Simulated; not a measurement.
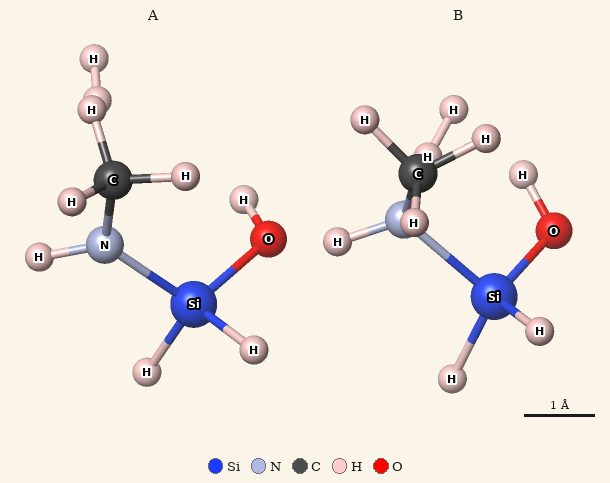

Two geometries of CH9NOSi (started from a transition state, displaced along its imaginary mode), drawn at one scale. One is the start of a relaxation, the other its converged end. A ball-and-stick model, seen from a free direction.

The calculation used an electronic-structure code, RKS PBE0-D4/def2-TZVP. (force threshold 0.005 eV/Å; at most 200 steps)

**Which one is relaxed?**

Structure A is the relaxed one. After 31 accepted moves (35 points after the start) the energy has fallen by 1.544 eV. Largest force component: 2.7 eV/Å at the start, 0.002 eV/Å at the end. The line search rejected the trial steps at points 7, 10, 23, 29 of the run, counted from 0. The largest move after the best rigid fit is that of an H atom, 1.19 Å. By element the largest moves are H 1.19 Å, N 0.50 Å, O 0.39 Å, Si 0.19 Å, C 0.17 Å. Some distances before and after: H–N 1.353 → 2.723 Å, H–H 0.877 → 0.748 Å, N–Si 1.789 → 1.705 Å, O–Si 1.578 → 1.648 Å. Among the angles between lasting bonds that change: H–Si–O 116.3° → 102.0°, N–Si–O 101.5° → 114.6°, Si–N–C 116.3° → 126.0°. Among other motions, groups turn about O–Si by about 45°. Cost: 95 s on 4 threads of Arm Neoverse V1, on a shared host.
